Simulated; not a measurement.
# Barriers and T(E) in SiC/ZrN, part 3 of 6

Wanted: barrier heights, local density of states and T(E) for SiC/ZrN. The semiconductor is SiC zinc blende(111), undoped, with its far face capped by hydrogen, and the metal is ZrN rock salt(111), in direct contact. After relaxation the nearest pair at the metal is N–Si at 1.75 Å, along the normal. The common net has a side of 3.097 Å, which strains the semiconductor by +0.0 % and the metal by -4.8 %, against typed lattice constants near PBE's. The first steps treat the bulk crystals alone.

PBE DFT, plane waves, PAW files (the session's first sound run).

So far. Step 2 (The strained electrode, electrode SiC zinc blende(111)): Little changed from the start: no atom moved by 0.005 Å and no cell edge by 0.1 %.

## Step 4: Relaxing the interfaces

System of this step: SiC/ZrN. The cell holds 18 atoms: 6 C, 6 Si, 3 N, 2 Zr and 1 H. Cell: a = 3.097 Å, b = 3.097 Å, c = 36.659 Å, α = 90.0°, β = 90.0°, γ = 120.0°. Vacuum lies along c.

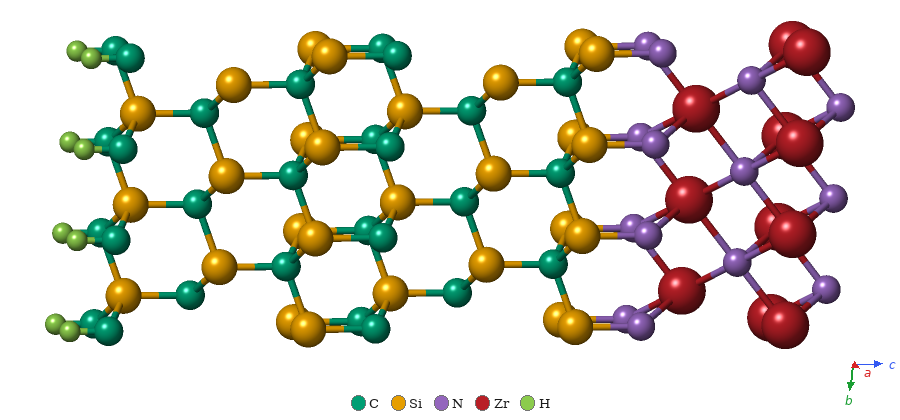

The cell of this step (carbon teal, silicon orange, nitrogen purple, zirconium red, hydrogen green). 1×3×1 cells are drawn. Some periodic images of atoms are drawn too.

The bonds at the contact set its dipole, and with it the barrier heights, so the interface is relaxed first in a short slab. The dipole correction removes the field between the unlike outer faces.

Input file input.yaml:

```yaml
crystal:
  lattice:
    - [3.097, 0.0, 0.0]
    - [-1.5485, 2.6820806755, 0.0]
    - [0.0, 0.0, 36.6594945842]
  atoms:
    - { symbol: C, position: [0.0, 0.0, 0.2182245034] }
    - { symbol: Si, position: [0.33333333, 0.66666667, 0.2354701528] }
    - { symbol: C, position: [0.33333333, 0.66666667, 0.2872071011] }
    - { symbol: Si, position: [0.66666667, 0.33333333, 0.3044527505] }
    - { symbol: C, position: [0.66666667, 0.33333333, 0.3561896988] }
    - { symbol: Si, position: [0.0, 0.0, 0.3734353482] }
    - { symbol: C, position: [0.0, 0.0, 0.425809229] }
    - { symbol: Si, position: [0.33333333, 0.66666667, 0.4430548784] }
    - { symbol: C, position: [0.33333333, 0.66666667, 0.4947918267] }
    - { symbol: Si, position: [0.66666667, 0.33333333, 0.5120374761] }
    - { symbol: C, position: [0.66666667, 0.33333333, 0.5637744244] }
    - { symbol: Si, position: [0.0, 0.0, 0.5810200738] }
    - { symbol: "N", position: [0.0, 0.0, 0.6320300515] }
    - { symbol: Zr, position: [0.33333333, 0.66666667, 0.6694664128] }
    - { symbol: "N", position: [0.66666667, 0.33333333, 0.7069027741] }
    - { symbol: Zr, position: [0.0, 0.0, 0.7443391353] }
    - { symbol: "N", position: [0.33333333, 0.66666667, 0.7817754966] }
    - { symbol: H, position: [0.0, 0.0, 0.1882186342] }
kpoints:
  mp_grid: { grid: [8, 8, 1] }
scf:
  occupations: { method: fermi_dirac, width: 0.1 }
  max_iter: 150
hamiltonian:
  xc: pbe
efield:
  axis: 3
  dipole_correction: true
relax:
  f_tol: 0.04
  max_steps: 60
output:
  forces: true
```

The run is started by

```sh
$ dft run input.yaml --threads 4 --pin off --max-ram 12288MiB --backend cpu --events-out ev --progress --plain --runs-dir out
```

Numbers of over 12 decimals in the logs are rounded to 6 here.

The program printed:

```text
[...]
Crystal: 18 atoms, lattice volume = 304.509 Å³
Basis set: ecut = 420 eV, 5919 PW (Γ), exchange–correlation on 48×48×500 points (8 copies of the dense FFT grid, shifted against one another)
Bands: 62, of which v1, the nominal top of the filled ones, is band 44 counted from 1 (43 counted from 0)
Symmetry: 6 space group operations
[...]
k-points: 10 of 64 (time reversal used)
[...]
SCF iter   1: F=—  HF=-14863.224281 eV  |F-HF|=—  |Δ(HF+E_count)|=         —  Δρ=9.56e-3  dr2=3.31e0  ethr=1.77e-3  p=-0.211 e·Å  D=-1.26e-1 V/Å  ΔV_dip=4.61 eV  dr2_dipole=7.57e-1  V_vac-E_F(+/−)=8.20/3.61 eV  ⟨swp⟩=8.7  Hψ=3504  notcnv=0  defer=42
efield: sawtooth ramp at fractional position 0.9350 (placed from the atoms, in the widest stretch of the axis that holds none; the zero of the levels goes with the place), width 0.1000; the density the first Hamiltonian is built on has a dipole p = -0.211 e·Å; the dipole correction subtracts the counter field D = -1.26e-1 V/Å, which shifts the + side's vacuum level by +4.61 eV against the − side's; the planar-averaged density in the ramp window peaks in size at 1.3e-4 e/Å³
[...]
SCF iter   2: F=—  HF=-14863.776705 eV  |F-HF|=—  |Δ(HF+E_count)|=   5.52e-1  Δρ=2.16e-2  dr2=4.70e1  ethr=1.77e-3  p=-0.067 e·Å  D=-4.00e-2 V/Å  ΔV_dip=1.47 eV  dr2_dipole=5.76e1  V_vac-E_F(+/−)=7.63/6.16 eV  ⟨swp⟩=3.3  Hψ=981  notcnv=1  defer=80  recentre
[...]
SCF iter  10: F=-14863.073210 eV  HF=-14863.073241 eV  |F-HF|=3.15e-5  |Δ(HF+E_count)|=   1.20e-5  Δρ=4.88e-5  dr2=3.07e-5  ethr=4.55e-8  p=-0.228 e·Å  D=-1.35e-1 V/Å  ΔV_dip=4.96 eV  dr2_dipole=1.09e-5  V_vac-E_F(+/−)=8.04/3.08 eV  ⟨swp⟩=5.2  Hψ=2180  notcnv=0
SCF 1 converged in 10 iterations: F = -14863.073210 eV  dr2 = 3.07e-5
[...]
relax step   1: F+E_penalty+E_count = -14863.07320975 eV  Δ(F+E_penalty+E_count) = +0.000e0 eV  max|allowed force component| = 5.844e0 eV/Å  Δτ_max = 0.0000 Å  (10 SCF iters, dr2 threshold 4.00e-5 eV, accepted)
[...]
SCF iter   1: F=—  HF=-14865.036643 eV  |F-HF|=—  |Δ(HF+E_count)|=         —  Δρ=2.15e-2  dr2=3.20e0  ethr=3.10e-3  p=-0.228 e·Å  D=-1.35e-1 V/Å  ΔV_dip=4.96 eV  dr2_dipole=3.41e-1  V_vac-E_F(+/−)=8.53/3.57 eV  ⟨swp⟩=5.1  Hψ=2130  notcnv=0  defer=42
efield: sawtooth ramp at fractional position 0.9350 (handed on by an earlier solve), width 0.1000; the density the first Hamiltonian is built on has a dipole p = -0.228 e·Å; the dipole correction subtracts the counter field D = -1.35e-1 V/Å, which shifts the + side's vacuum level by +4.96 eV against the − side's; the planar-averaged density in the ramp window peaks in size at 2.8e-6 e/Å³
[...]
SCF iter   2: F=—  HF=-14866.165846 eV  |F-HF|=—  |Δ(HF+E_count)|=    1.13e0  Δρ=5.13e-2  dr2=1.21e2  ethr=3.10e-3  p=-0.368 e·Å  D=-2.19e-1 V/Å  ΔV_dip=8.02 eV  dr2_dipole=7.17e1  V_vac-E_F(+/−)=9.20/1.19 eV  ⟨swp⟩=2.9  Hψ=1084  notcnv=0  defer=92  recentre
[...]
SCF iter  12: F=-14864.582707 eV  HF=-14864.582710 eV  |F-HF|=2.72e-6  |Δ(HF+E_count)|=   1.80e-5  Δρ=4.94e-5  dr2=9.51e-6  ethr=1.14e-7  p=-0.234 e·Å  D=-1.39e-1 V/Å  ΔV_dip=5.11 eV  dr2_dipole=1.05e-6  V_vac-E_F(+/−)=7.96/2.85 eV  ⟨swp⟩=4.0  Hψ=2290  notcnv=0
SCF 2 converged in 12 iterations: F = -14864.582707 eV  dr2 = 9.51e-6
relax step   2: F+E_penalty+E_count = -14864.58270735 eV  Δ(F+E_penalty+E_count) = -1.509e0 eV  max|allowed force component| = 2.224e0 eV/Å  Δτ_max = 0.1944 Å  (12 SCF iters, dr2 threshold 1.00e-4 eV, accepted)
[...]
SCF iter   7: F=-14864.952489 eV  HF=-14864.952494 eV  |F-HF|=5.31e-6  |Δ(HF+E_count)|=   1.34e-5  Δρ=4.74e-5  dr2=9.63e-6  ethr=1.14e-7  p=-0.171 e·Å  D=-1.02e-1 V/Å  ΔV_dip=3.72 eV  dr2_dipole=1.03e-6  V_vac-E_F(+/−)=7.08/3.35 eV  ⟨swp⟩=3.1  Hψ=2378  notcnv=0
SCF 3 converged in 7 iterations: F = -14864.952489 eV  dr2 = 9.63e-6
relax step   3: F+E_penalty+E_count = -14864.95248868 eV  Δ(F+E_penalty+E_count) = -3.698e-1 eV  max|allowed force component| = 8.046e-1 eV/Å  Δτ_max = 0.1945 Å  (7 SCF iters, dr2 threshold 1.00e-4 eV, accepted)
[...]
relax step   4: F+E_penalty+E_count = -14865.01329668 eV  Δ(F+E_penalty+E_count) = -6.081e-2 eV  max|allowed force component| = 5.740e-1 eV/Å  Δτ_max = 0.1291 Å  (7 SCF iters, dr2 threshold 8.47e-5 eV, accepted)
[...]
relax step   5: F+E_penalty+E_count = -14865.01818540 eV  Δ(F+E_penalty+E_count) = -4.889e-3 eV  max|allowed force component| = 1.401e-1 eV/Å  Δτ_max = 0.0416 Å  (6 SCF iters, dr2 threshold 4.31e-5 eV, accepted)
[...]
relax step   6: F+E_penalty+E_count = -14865.02028255 eV  Δ(F+E_penalty+E_count) = -2.097e-3 eV  max|allowed force component| = 6.293e-2 eV/Å  Δτ_max = 0.0166 Å  (8 SCF iters, accepted)
SCF iter   1: F=—  HF=-14865.020865 eV  |F-HF|=—  |Δ(HF+E_count)|=         —  Δρ=2.68e-4  dr2=4.99e-4  ethr=4.75e-6  p=-0.174 e·Å  D=-1.03e-1 V/Å  ΔV_dip=3.79 eV  dr2_dipole=4.40e-5  V_vac-E_F(+/−)=7.23/3.44 eV  ⟨swp⟩=2.0  Hψ=1095  notcnv=0  defer=82
[...]
SCF iter   7: F=-14865.020503 eV  HF=-14865.020503 eV  |F-HF|=1.81e-9  |Δ(HF+E_count)|=   3.50e-9  Δρ=1.48e-6  dr2=7.49e-9  ethr=1.14e-10  p=-0.172 e·Å  D=-1.02e-1 V/Å  ΔV_dip=3.76 eV  dr2_dipole=8.12e-11  V_vac-E_F(+/−)=7.22/3.47 eV  ⟨swp⟩=5.0  Hψ=2017  notcnv=0
SCF 7 converged in 7 iterations: F = -14865.020503 eV  dr2 = 7.49e-9
relax step   7: F+E_penalty+E_count = -14865.02050265 eV  Δ(F+E_penalty+E_count) = -2.201e-4 eV  max|allowed force component| = 2.446e-2 eV/Å  Δτ_max = 0.0027 Å  (7 SCF iters, accepted)
NSCF: frozen V_eff on 10 k-points
the band table was solved once a step of the walk had ended and its energy, with any forces and stress, was formed, with the checks that follow a solve (4199 applications of the Hamiltonian). They found nothing against the state; the energy, forces and stress were not computed again (output.eigenvalues in the input reference)
SCF converged after 7 iterations
Free energy (F): -14865.020503 eV
[...]
Internal energy: -14865.018881 eV  (E = F + TS)
E sigma→0 (E₀):  -14865.019692 eV
Entropy (-TS):   -0.001621 eV (-0.090 meV/atom)
Fermi energy:    4.716771 eV
Dipole field:    D = -0.102446 V/Å  (p = -0.172399 e·Å, saw-weighted, corrected)
Work function:   Φ+ = 7.2242 eV   Φ− = 3.4685 eV
Levels:          The Fermi level and band energies are counted from a zero that moves with the ramp; work functions are not
[...]
--- Forces (eV/Å), atoms counted from 1 ---
  atom   1  C     -0.00000000     0.00000000     0.00013576
  atom   2  Si     0.00000000    -0.00000000    -0.00010063
  atom   3  C     -0.00000000     0.00000000     0.00021704
  atom   4  Si     0.00000000    -0.00000000    -0.00056578
  atom   5  C     -0.00000000     0.00000000     0.00051511
  atom   6  Si     0.00000000    -0.00000000    -0.00067275
  atom   7  C     -0.00000000     0.00000000     0.00056381
  atom   8  Si     0.00000000    -0.00000000    -0.00089262
  atom   9  C     -0.00000000     0.00000000     0.00128025
  atom  10  Si     0.00000000    -0.00000000     0.00154714
  atom  11  C     -0.00000000     0.00000000     0.00737123
  atom  12  Si     0.00000000    -0.00000000    -0.02445395
  atom  13  N      0.00000000    -0.00000000     0.00148840
  atom  14  Zr     0.00000000    -0.00000000     0.01544403
  atom  15  N      0.00000000     0.00000000    -0.00106940
  atom  16  Zr    -0.00000000     0.00000000    -0.00095472
  atom  17  N      0.00000000     0.00000000     0.00046460
  atom  18  H      0.00000000    -0.00000000    -0.00027374
  max |Σ_I F_I| component: 4.38e-5 eV/Å
--- Band table (eV; the first three rows and the last of 10) ---
  k-point 0: bands = [... 40 lower, 4.0348, 4.0348, 4.1342, 4.1342, 6.9581, 6.9581, 7.1401, 7.4650, ... 14 higher]
  k-point 1: bands = [... 40 lower, 3.5992, 3.6608, 3.8435, 4.0021, 6.5940, 7.4121, 7.4674, 7.7370, ... 14 higher]
  k-point 2: bands = [... 40 lower, 3.2763, 3.4323, 3.4363, 3.6087, 5.8472, 7.6060, 7.8304, 8.1411, ... 14 higher]
  k-point 9: bands = [... 40 lower, 2.2445, 2.4720, 3.8007, 4.0669, 6.8773, 7.6066, 7.9141, 8.3238, ... 14 higher]
--- Relaxed structure (7 steps of the walk, 7 accepted, 0 SCFs on fresh bases) ---
  F+E_penalty+E_count = -14865.02050265 eV   max|allowed force component| = 2.446e-2 eV/Å
  atoms:
    - { symbol: C, position: [1.43917799526741e-17, -1.8046835067146236e-17, 0.221713] }
    - { symbol: Si, position: [0.333333, 0.666667, 0.237976] }
    - { symbol: C, position: [0.333333, 0.666667, 0.289678] }
    - { symbol: Si, position: [0.666667, 0.333333, 0.306957] }
    - { symbol: C, position: [0.666667, 0.333333, 0.358678] }
    - { symbol: Si, position: [1.4391779952674115e-17, -1.8046835067146258e-17, 0.375925] }
    - { symbol: C, position: [1.4391779952674088e-17, -1.804683506714626e-17, 0.427654] }
    - { symbol: Si, position: [0.333333, 0.666667, 0.444895] }
    - { symbol: C, position: [0.333333, 0.666667, 0.496625] }
    - { symbol: Si, position: [0.666667, 0.333333, 0.513874] }
    - { symbol: C, position: [0.666667, 0.333333, 0.565646] }
    - { symbol: Si, position: [1.4391779952674174e-17, -1.804683506714615e-17, 0.582647] }
    - { symbol: N, position: [1.4391779952674944e-17, -1.8046835067144853e-17, 0.630465] }
    - { symbol: Zr, position: [0.333333, 0.666667, 0.663776] }
    - { symbol: N, position: [0.666667, 0.333333, 0.697999] }
    - { symbol: Zr, position: [1.439177995267196e-17, -1.8046835067155663e-17, 0.743842] }
    - { symbol: N, position: [0.333333, 0.666667, 0.768307] }
    - { symbol: H, position: [1.4391779952674106e-17, -1.8046835067146255e-17, 0.191543] }
```

It took 39 s on 4 threads of Arm Neoverse V1, shared host; peak memory 0.81 GiB.

Step by step:

| step | energy less that of the first step (eV) | largest force component (eV/Å) |
| --- | --- | --- |
| 1 | 0.0000 | 5.8440 |
| 2 | -1.5095 | 2.2236 |
| 3 | -1.8793 | 0.8046 |
| 4 | -1.9401 | 0.5740 |
| 5 | -1.9450 | 0.1401 |
| 6 | -1.9471 | 0.0629 |
| 7 | -1.9473 | 0.0245 |

Forces are held to the 6 operations that the run works with; a distortion that breaks them can't arise in this run.

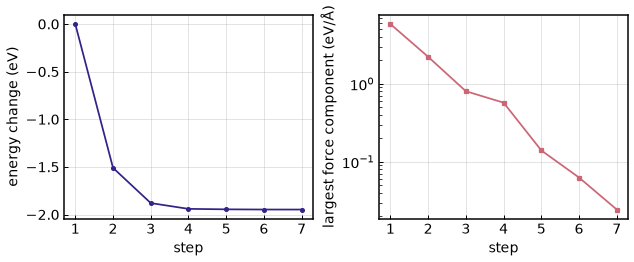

Energy and largest force along the relaxation.

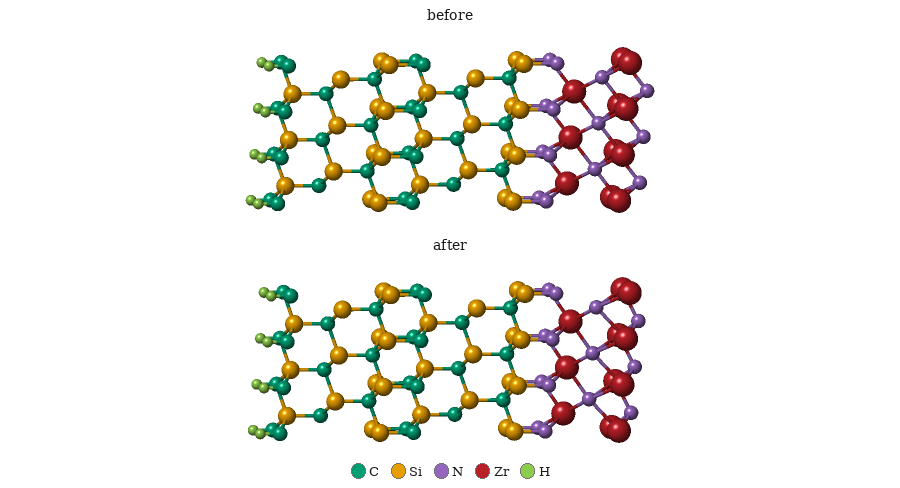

The structure before and after the relaxation, drawn at the same scale.

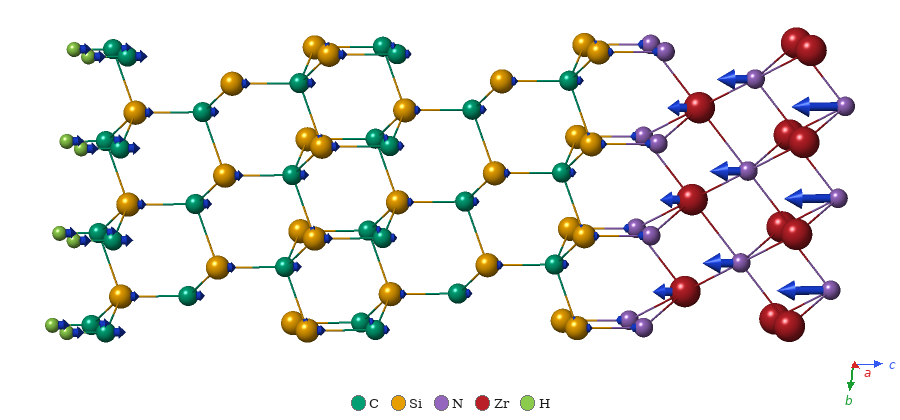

Displacements in the relaxation, exaggerated; the longest in the cell stands for 0.49 Å. 1×3×1 cells are drawn. Some periodic images of atoms are drawn too.

The atoms that moved most (Å):

| atom | dx | dy | dz | length |
| --- | --- | --- | --- | --- |
| N17 | 0.000 | 0.000 | -0.494 | 0.494 |
| N15 | 0.000 | 0.000 | -0.326 | 0.326 |
| Zr14 | 0.000 | 0.000 | -0.209 | 0.209 |
| C1 | 0.000 | 0.000 | 0.128 | 0.128 |
| H18 | 0.000 | 0.000 | 0.122 | 0.122 |
| Si2 | 0.000 | 0.000 | 0.092 | 0.092 |
| Si4 | 0.000 | 0.000 | 0.092 | 0.092 |
| Si6 | 0.000 | 0.000 | 0.091 | 0.091 |

Numbers from this step:

```yaml
free_energy: -14865.0205 eV
fermi_energy: 4.717 eV
work_function_upper_face: 7.224 eV
work_function_lower_face: 3.469 eV
dipole_moment: -0.1724 e·Å
dipole_field: -0.1024 V/Å
```

The largest force component on a free atom ends at 0.024 eV/Å. The work functions of the outer faces are 3.47 and 7.22 eV.

(Continued in part 4 of 6.)

[Logs are printed without paths, hosts, clocks, repeated set-up lines and the standing remarks that a program may print on its own settings, such as how far it seeks lower states.]

[Hosts, paths, dates, database ids (printed as entryN), source tags and the programs' standing remarks are cut or masked in the printed files.]
